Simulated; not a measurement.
**Geometry relaxation of C2H3O2**

C2H3O2, multiplicity 2, computed with r2SCAN/def2-SVP, UKS.

Figures and captions count atoms from 1; the log counts them from 0 in places.

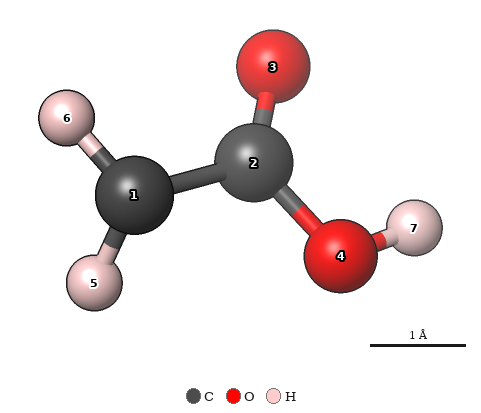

Fig. 1: The structure as given in the input (ball-and-stick view, seen at an oblique angle; atoms are numbered from 1 in the order of the input).

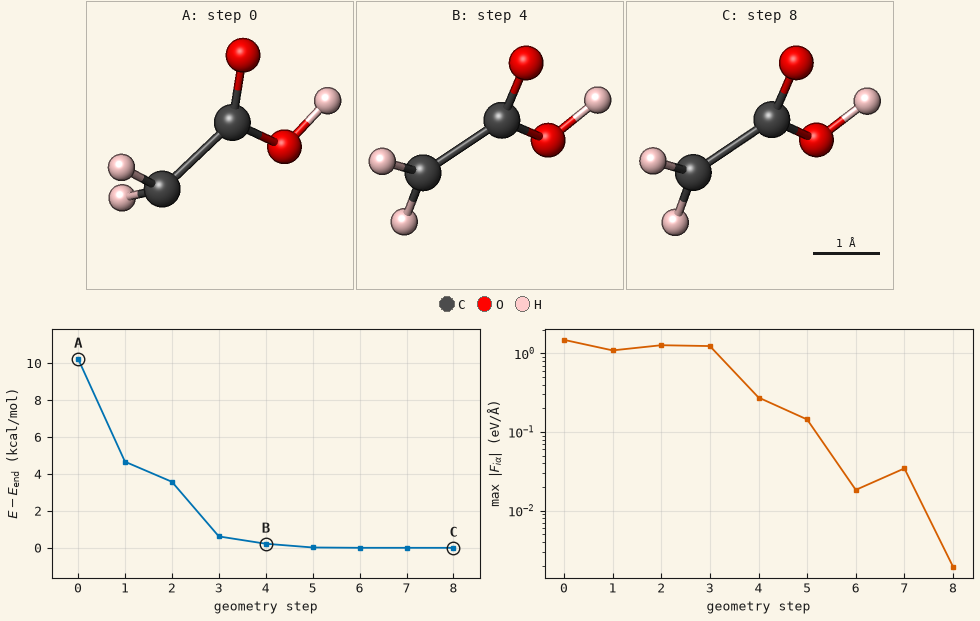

Fig. 2: Frames of the relaxation (ball-and-stick view, seen at a tilt) above the curves, on which the letters mark them (the first geometry is step 0 here and step 1 in the log).

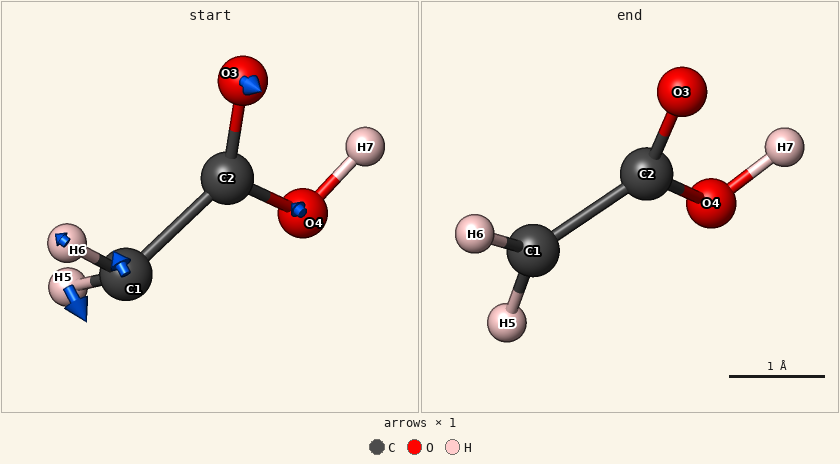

Fig. 3: Before (left) and after (right) the relaxation, at one scale (ball-and-stick view, seen at a tilt). The blue arrows give the displacements, at true length. H5 moves most after the best rigid fit: 0.43 Å. Largest moves by element: H 0.43 Å, C 0.30 Å, O 0.29 Å. Distances before and after: C1–C2 1.495 → 1.451 Å, C2–O3 1.200 → 1.217 Å, C2–O4 1.346 → 1.356 Å, O4–H7 0.968 → 0.973 Å. Among the angles that change: C2–C1–H5 109.8° → 121.1°, H5–C1–H6 110.2° → 121.0°, C2–C1–H6 109.6° → 118.0°. The energy falls by 10.2 kcal/mol in 8 geometry steps. Largest force component: 1.5 eV/Å at the start, 0.0019 eV/Å at the end. (Atoms are counted from 1 in the order of the input.)

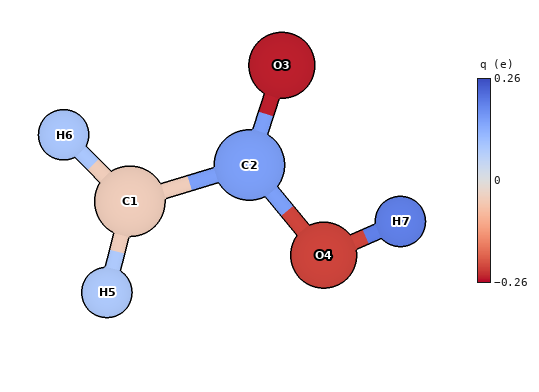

Fig. 4: Mulliken charges, as the colour of each atom (ball-and-stick view, seen on its broad side; atoms are numbered from 1 in the order of the input). By element: C −0.05 to +0.15, O −0.25 to −0.22 and H +0.08 to +0.20 e.

These pictures come from the run below.

### Input
```yaml
basis:
  gaussian: {orbitals: def2-SVP}
crystal:
  periodic: [false, false, false]
  atoms:
    - symbol: C
      position_ang: [-0.014500, 0.930100, -0.238800]
    - symbol: C
      position_ang: [0.292500, -0.474400, 0.172400]
    - symbol: O
      position_ang: [1.373300, -0.900900, 0.472400]
    - symbol: O
      position_ang: [-0.812400, -1.243900, 0.171800]
    - symbol: H
      position_ang: [-0.453400, 0.934500, -1.238300]
    - symbol: H
      position_ang: [0.897000, 1.521400, -0.227000]
    - symbol: H
      position_ang: [-0.530700, -2.127900, 0.446200]
magnetization: {spin_polarized: true, initial_magnetization: 1}
hamiltonian: {xc: r2scan}
relax: {}
```

Run as:
```bash
dft run in.yaml --threads 1 --pin off --max-ram 3480MiB --events-out events.jsonl --progress --plain --runs-dir runs
```

### What the program printed
```
The last accepted step is kept in runs//last_step.txt (removed where the run ends without a failure and the disk answers)
Functional definition: r2SCAN
  name "r2SCAN"
  parameter k0 = 0.174
  parameter k1 = 0.065
  parameter a1 = 4.9479
  exchange = r2scan_x(k0 = k0, k1 = k1, a1 = a1)
  correlation = r2scan_c
776 factors; their error is unknown
mean field evaluation 1: about -6202.2890 eV, gradient 3.7e1 eV
mean field evaluation 2: about -6194.4907 eV, gradient 5.9e1 eV
mean field evaluation 4: about -6207.4121 eV, gradient 3.9e0 eV
mean field evaluation 8: about -6207.4748 eV, gradient 1.6e-1 eV
mean field evaluation 16: about -6207.4396 eV, gradient 2.5e-4 eV
mean field -6207.43961361 eV, -228.1191982466 hartree, gradient 2.8e-5 eV, S^2 0.757526; 0 other end points of the search recorded, 0 dependent functions left out
the calculation of the forces begins
reference -6207.43962093 eV, -228.1191985156 hartree; 16, 15 occupied and 55, 56 virtual orbitals, 776 factors
relax step   1: F+E_penalty+E_count = -6207.43961361 eV  Δ(F+E_penalty+E_count) = +0.000e0 eV  max|allowed force component| = 1.485e0 eV/Å  Δτ_max = 0.0000 Å  (33 SCF iters, accepted)
these checks for a lower state are left out or cut short: starts, cluster_reference, orbital_swaps, neighbouring_geometries, increment
776 factors; their error is unknown
mean field -6207.68149804 eV, -228.1280873354 hartree, gradient 2.7e-5 eV, S^2 0.759060; 0 other end points of the search recorded, 0 dependent functions left out
the calculation of the forces begins
reference -6207.68150540 eV, -228.1280876059 hartree; 16, 15 occupied and 55, 56 virtual orbitals, 776 factors
relax step   2: F+E_penalty+E_count = -6207.68149804 eV  Δ(F+E_penalty+E_count) = -2.419e-1 eV  max|allowed force component| = 1.090e0 eV/Å  Δτ_max = 0.1254 Å  (37 SCF iters, accepted)
these checks for a lower state are left out or cut short: starts, cluster_reference, orbital_swaps, neighbouring_geometries, increment
776 factors; their error is unknown
mean field evaluation 32: about -6207.7287 eV, gradient 8.8e-5 eV
mean field -6207.72867765 eV, -228.1298211541 hartree, gradient 1.6e-5 eV, S^2 0.759783; 0 other end points of the search recorded, 0 dependent functions left out
the calculation of the forces begins
reference -6207.72868510 eV, -228.1298214277 hartree; 16, 15 occupied and 55, 56 virtual orbitals, 776 factors
relax step   3: F+E_penalty+E_count = -6207.72867765 eV  Δ(F+E_penalty+E_count) = -4.718e-2 eV  max|allowed force component| = 1.269e0 eV/Å  Δτ_max = 0.1225 Å  (42 SCF iters, accepted)
these checks for a lower state are left out or cut short: starts, cluster_reference, orbital_swaps, neighbouring_geometries, increment
776 factors; their error is unknown
mean field -6207.85700809 eV, -228.1345372108 hartree, gradient 2.3e-5 eV, S^2 0.758632; 0 other end points of the search recorded, 0 dependent functions left out
the calculation of the forces begins
reference -6207.85701538 eV, -228.1345374787 hartree; 16, 15 occupied and 55, 56 virtual orbitals, 776 factors
relax step   4: F+E_penalty+E_count = -6207.85700809 eV  Δ(F+E_penalty+E_count) = -1.283e-1 eV  max|allowed force component| = 1.238e0 eV/Å  Δτ_max = 0.2000 Å  (39 SCF iters, accepted)
these checks for a lower state are left out or cut short: starts, cluster_reference, orbital_swaps, neighbouring_geometries, increment
776 factors; their error is unknown
mean field -6207.87421888 eV, -228.1351696956 hartree, gradient 1.7e-5 eV, S^2 0.760156; 0 other end points of the search recorded, 0 dependent functions left out
the calculation of the forces begins
reference -6207.87422621 eV, -228.1351699650 hartree; 16, 15 occupied and 55, 56 virtual orbitals, 776 factors
relax step   5: F+E_penalty+E_count = -6207.87421888 eV  Δ(F+E_penalty+E_count) = -1.721e-2 eV  max|allowed force component| = 2.743e-1 eV/Å  Δτ_max = 0.0846 Å  (37 SCF iters, accepted)
these checks for a lower state are left out or cut short: starts, cluster_reference, orbital_swaps, neighbouring_geometries, increment
776 factors; their error is unknown
mean field -6207.88300975 eV, -228.1354927539 hartree, gradient 1.6e-5 eV, S^2 0.759832; 0 other end points of the search recorded, 0 dependent functions left out
the calculation of the forces begins
reference -6207.88301707 eV, -228.1354930231 hartree; 16, 15 occupied and 55, 56 virtual orbitals, 776 factors
relax step   6: F+E_penalty+E_count = -6207.88300975 eV  Δ(F+E_penalty+E_count) = -8.791e-3 eV  max|allowed force component| = 1.441e-1 eV/Å  Δτ_max = 0.0266 Å  (38 SCF iters, accepted)
these checks for a lower state are left out or cut short: starts, cluster_reference, orbital_swaps, neighbouring_geometries, increment
776 factors; their error is unknown
mean field evaluation 64: about -6207.8838 eV, gradient 2.7e-5 eV
mean field -6207.88376591 eV, -228.1355205425 hartree, gradient 2.7e-5 eV, S^2 0.759759; 0 other end points of the search recorded, 0 dependent functions left out
the calculation of the forces begins
reference -6207.88377324 eV, -228.1355208117 hartree; 16, 15 occupied and 55, 56 virtual orbitals, 776 factors
relax step   7: F+E_penalty+E_count = -6207.88376591 eV  Δ(F+E_penalty+E_count) = -7.562e-4 eV  max|allowed force component| = 1.833e-2 eV/Å  Δτ_max = 0.0147 Å  (35 SCF iters, accepted)
these checks for a lower state are left out or cut short: starts, cluster_reference, orbital_swaps, neighbouring_geometries, increment
776 factors; their error is unknown
mean field -6207.88378090 eV, -228.1355210935 hartree, gradient 2.2e-5 eV, S^2 0.759783; 0 other end points of the search recorded, 0 dependent functions left out
the calculation of the forces begins
reference -6207.88378823 eV, -228.1355213626 hartree; 16, 15 occupied and 55, 56 virtual orbitals, 776 factors
relax step   8: F+E_penalty+E_count = -6207.88378090 eV  Δ(F+E_penalty+E_count) = -1.499e-5 eV  max|allowed force component| = 3.439e-2 eV/Å  Δτ_max = 0.0038 Å  (37 SCF iters, accepted)
these checks for a lower state are left out or cut short: starts, cluster_reference, orbital_swaps, neighbouring_geometries, increment
776 factors; their error is unknown
mean field -6207.88382621 eV, -228.1355227585 hartree, gradient 1.8e-5 eV, S^2 0.759768; 0 other end points of the search recorded, 0 dependent functions left out
the calculation of the forces begins
reference -6207.88383354 eV, -228.1355230278 hartree; 16, 15 occupied and 55, 56 virtual orbitals, 776 factors
relax step   9: F+E_penalty+E_count = -6207.88382621 eV  Δ(F+E_penalty+E_count) = -4.531e-5 eV  max|allowed force component| = 1.931e-3 eV/Å  Δτ_max = 0.0019 Å  (29 SCF iters, accepted)
776 factors; their error is unknown
mean field evaluation 96: about -6207.8838 eV, gradient 1.4e-4 eV
mean field -6207.88382621 eV, -228.1355227585 hartree, gradient 1.8e-5 eV, S^2 0.759768; 1 other end points of the search recorded, 0 dependent functions left out
the calculation of the forces begins
reference -6207.88383354 eV, -228.1355230278 hartree; 16, 15 occupied and 55, 56 virtual orbitals, 776 factors
Total energy: -6207.88383354 eV, -228.1355230278 hartree
Atom 0 at     0.165658     0.813360    -0.446357 Å, force     0.000558    -0.001116     0.000853 eV/Å
Atom 1 at     0.329288    -0.494685     0.160531 Å, force     0.000343     0.000762    -0.000192 eV/Å
Atom 2 at     1.320220    -0.863850     0.763765 Å, force     0.000612     0.001931    -0.000449 eV/Å
Atom 3 at    -0.756541    -1.288930    -0.012860 Å, force    -0.000873    -0.000584    -0.000184 eV/Å
Atom 4 at    -0.752321     1.078336    -0.974005 Å, force     0.000241     0.000321    -0.000017 eV/Å
Atom 5 at     0.987897     1.524209    -0.359374 Å, force    -0.000247    -0.000922     0.000146 eV/Å
Atom 6 at    -0.542402    -2.129540     0.427001 Å, force    -0.000635    -0.000392    -0.000158 eV/Å
Dipole moment:    -0.278196     0.087921    -0.162947 e Å
```

### Trajectory as extended XYZ (Å, eV, eV/Å), 9 frames, from step=1 to step=9
```
7
Properties=species:S:1:pos:R:3:forces:R:3 step=1 energy=-6207.43961
C    -0.0145    0.9301   -0.2388    1.4464  -1.4849  -0.9706
C     0.2925   -0.4744    0.1724   -1.3984   0.8008   0.3433
O     1.3733   -0.9009    0.4724    0.9782  -0.1277   0.1370
O    -0.8124   -1.2439    0.1718   -0.3115   0.0762  -0.1626
H    -0.4534    0.9345   -1.2383   -0.8211   0.3365   0.0467
H     0.8970    1.5214   -0.2270    0.0248   0.6708   0.5448
H    -0.5307   -2.1279    0.4462    0.0815  -0.2717   0.0613
7
Properties=species:S:1:pos:R:3:forces:R:3 step=2 energy=-6207.68150
C     0.0721    0.8840   -0.3169    0.5237  -0.4790  -0.6434
C     0.3013   -0.4877    0.2217   -0.3812   0.5799  -1.0902
O     1.3844   -0.9357    0.5190    0.2527   0.0866   0.4725
O    -0.8112   -1.2520    0.1589   -0.1412   0.1336   0.1627
H    -0.5570    0.9733   -1.2384    0.1471  -0.0053   0.8912
H     0.9087    1.6030   -0.2192   -0.4462  -0.2796   0.1758
H    -0.5466   -2.1459    0.4336    0.0450  -0.0361   0.0314
7
Properties=species:S:1:pos:R:3:forces:R:3 step=3 energy=-6207.72868
C     0.1443    0.8372   -0.4040   -0.2722   0.3904  -0.9881
C     0.3341   -0.5312    0.1266    0.5578   0.4280   0.6207
O     1.3904   -0.9505    0.5874   -0.7576   0.3038  -0.4328
O    -0.8028   -1.2688    0.1259    0.1885  -0.1457  -0.1593
H    -0.6373    1.0463   -1.2155    0.9566  -0.3260   1.2688
H     0.8917    1.6479   -0.1672   -0.6730  -1.0050  -0.1706
H    -0.5686   -2.1419    0.5055   -0.0001   0.3545  -0.1387
7
Properties=species:S:1:pos:R:3:forces:R:3 step=4 energy=-6207.85701
C     0.1560    0.8083   -0.4357    0.4963  -0.0219   0.2167
C     0.3530   -0.5023    0.1597   -1.2376   0.4129  -0.7137
O     1.3478   -0.8942    0.7076    0.8788  -0.3209   0.5480
O    -0.7656   -1.2634    0.0072    0.1420  -0.1560   0.1536
H    -0.7114    1.0454   -1.0298   -0.4656   0.0128  -0.2085
H     0.9341    1.5493   -0.3003    0.2411   0.1879   0.0281
H    -0.5620   -2.1041    0.4499   -0.0550  -0.1148  -0.0243
7
Properties=species:S:1:pos:R:3:forces:R:3 step=5 energy=-6207.87422
C     0.1693    0.8236   -0.4430   -0.2102  -0.2184  -0.0285
C     0.3210   -0.4896    0.1622    0.2586  -0.2743   0.2679
O     1.3174   -0.8640    0.7576    0.0108   0.1221  -0.0726
O    -0.7604   -1.2958    0.0140   -0.2043   0.2262  -0.2570
H    -0.7409    1.0826   -0.9856   -0.0337   0.0269  -0.0083
H     0.9891    1.5368   -0.3633    0.0483  -0.0443   0.0502
H    -0.5437   -2.1548    0.4168    0.1305   0.1618   0.0484
7
Properties=species:S:1:pos:R:3:forces:R:3 step=6 energy=-6207.88301
C     0.1661    0.8125   -0.4462   -0.0139   0.0359   0.0201
C     0.3310   -0.4925    0.1641    0.0833  -0.1441  -0.0019
O     1.3290   -0.8704    0.7532   -0.1059   0.0744  -0.0338
O    -0.7593   -1.2831   -0.0031   -0.0135  -0.0025   0.0089
H    -0.7455    1.0711   -0.9874   -0.0115  -0.0107   0.0048
H     0.9786    1.5315   -0.3481    0.0406   0.0138   0.0000
H    -0.5480   -2.1302    0.4261    0.0211   0.0332   0.0019
7
Properties=species:S:1:pos:R:3:forces:R:3 step=7 energy=-6207.88377
C     0.1649    0.8139   -0.4436    0.0051   0.0128  -0.0183
C     0.3298   -0.4944    0.1618   -0.0034  -0.0105  -0.0011
O     1.3217   -0.8655    0.7620    0.0063   0.0064   0.0045
O    -0.7568   -1.2875   -0.0110   -0.0127  -0.0049  -0.0029
H    -0.7505    1.0763   -0.9770   -0.0047  -0.0028   0.0071
H     0.9863    1.5260   -0.3594    0.0040  -0.0046   0.0091
H    -0.5437   -2.1299    0.4260    0.0054   0.0037   0.0017
7
Properties=species:S:1:pos:R:3:forces:R:3 step=8 energy=-6207.88378
C     0.1657    0.8136   -0.4463   -0.0016  -0.0006  -0.0008
C     0.3290   -0.4944    0.1603   -0.0209  -0.0344   0.0043
O     1.3195   -0.8649    0.7635   -0.0038   0.0134  -0.0069
O    -0.7576   -1.2895   -0.0128    0.0332   0.0318   0.0020
H    -0.7519    1.0787   -0.9744   -0.0021  -0.0004  -0.0004
H     0.9878    1.5244   -0.3591    0.0030   0.0001   0.0012
H    -0.5407   -2.1290    0.4276   -0.0077  -0.0101   0.0007
7
Properties=species:S:1:pos:R:3:forces:R:3 step=9 energy=-6207.88383
C     0.1657    0.8134   -0.4464    0.0006  -0.0011   0.0009
C     0.3293   -0.4947    0.1605    0.0003   0.0008  -0.0002
O     1.3202   -0.8639    0.7638    0.0006   0.0019  -0.0004
O    -0.7565   -1.2889   -0.0129   -0.0009  -0.0006  -0.0002
H    -0.7523    1.0783   -0.9740    0.0002   0.0003   0.0000
H     0.9879    1.5242   -0.3594   -0.0002  -0.0009   0.0001
H    -0.5424   -2.1295    0.4270   -0.0006  -0.0004  -0.0002
```

### Results in brief

```json
{"quantity": "outcome", "value": "converged"}
{"quantity": "total energy", "value": "−228.135523 hartree"}
{"quantity": "basis functions", "value": "71"}
{"quantity": "largest force", "value": "0.002 eV/Å"}
{"quantity": "⟨S²⟩", "value": "0.760"}
{"quantity": "SCF solution under orbital rotations", "value": "stable"}
{"quantity": "dipole moment", "value": "1.61 D"}
{"quantity": "hardware", "value": "1 thread of Arm Neoverse V1, 24 GiB of memory available, shared host"}
{"quantity": "wall time", "value": "54 s"}
{"quantity": "peak memory", "value": "0.17 GiB"}
```
